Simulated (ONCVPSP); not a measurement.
Input of ONCVPSP 4.0.1:

```
# ATOM AND REFERENCE CONFIGURATION
# atsym  z   nc   nv     iexc    psfile
  Ga 31.00    6    2  -116133      upf
#
#   n    l    f
    1    0    2.00
    2    0    2.00
    2    1    6.00
    3    0    2.00
    3    1    6.00
    3    2   10.00
    4    0    2.00
    4    1    1.00
#
# PSEUDOPOTENTIAL AND OPTIMIZATION
# lmax
    1
#
#   l,   rc,      ep,       ncon, nbas, qcut
    0    1.75    0.00    3    8    4.20
    1    2.40    0.00    5    8    3.50
#
# LOCAL POTENTIAL
# lloc, lpopt,  rc(5),   dvloc0
    4    5    1.55   -1.00
#
# VANDERBILT-KLEINMAN-BYLANDER PROJECTORs
# l, nproj, debl
    0    2    1.70
    1    3    3.90
#
# MODEL CORE CHARGE
# icmod, fcfact, rcfact
    3    3.25    1.80
#
# LOG DERIVATIVE ANALYSIS
# epsh1, epsh2, depsh
   -2.00    5.00    0.02
#
# OUTPUT GRID
# rlmax, drl
    6.00    0.01
#
# TEST CONFIGURATIONS
# ncnf
    4
# nvcnf
#   n    l    f
    2
    4    0    2.00
    4    1    0.00
#
    2
    4    0    1.00
    4    1    0.00
#
    2
    4    0    2.00
    4    1    0.50
#
    2
    4    0    0.00
    4    1    3.00
#
```

Run as:
```bash
oncvpsp.x < Ga.dat > Ga.out
```

Functional and relativity: PBEsol, scalar-relativistic.

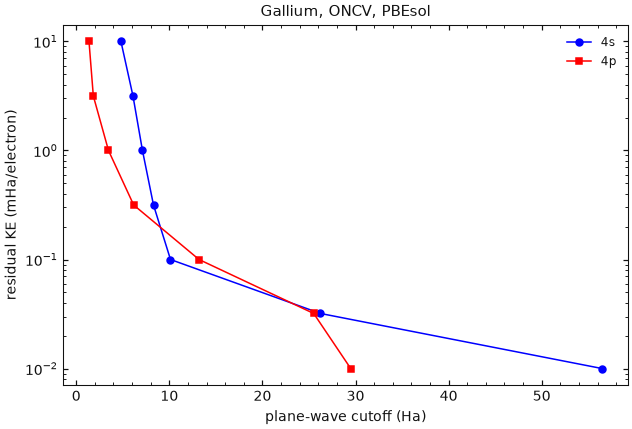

Residual kinetic energy of the pseudo-waves (the first of each channel, and further valence shells) beyond the plane-wave cutoff, as the generator prints it.

### Which wave is the hardest at 1 mHa per electron, and which settings govern it?

4s, with rc = 1.75 bohr and qcut = 4.2 1/bohr. The optimisation minimises, but can't always remove, the kinetic energy above qcut²/2 = 8.8 Ha, and a larger rc would as a rule soften the wave at some cost in transferability.

### Which cutoffs does the potential need for its occupied states?

7.1 Ha for 1 mHa and 13 Ha for 0.1 mHa per electron. The first is set by 4s.

### At which cutoff does each wave reach 1 mHa per electron?

4s: 7.1 Ha; 4p: 3.5 Ha.

Timing: the ONCVPSP run behind this took 2.9 s of wall time on one thread (processor not recorded).
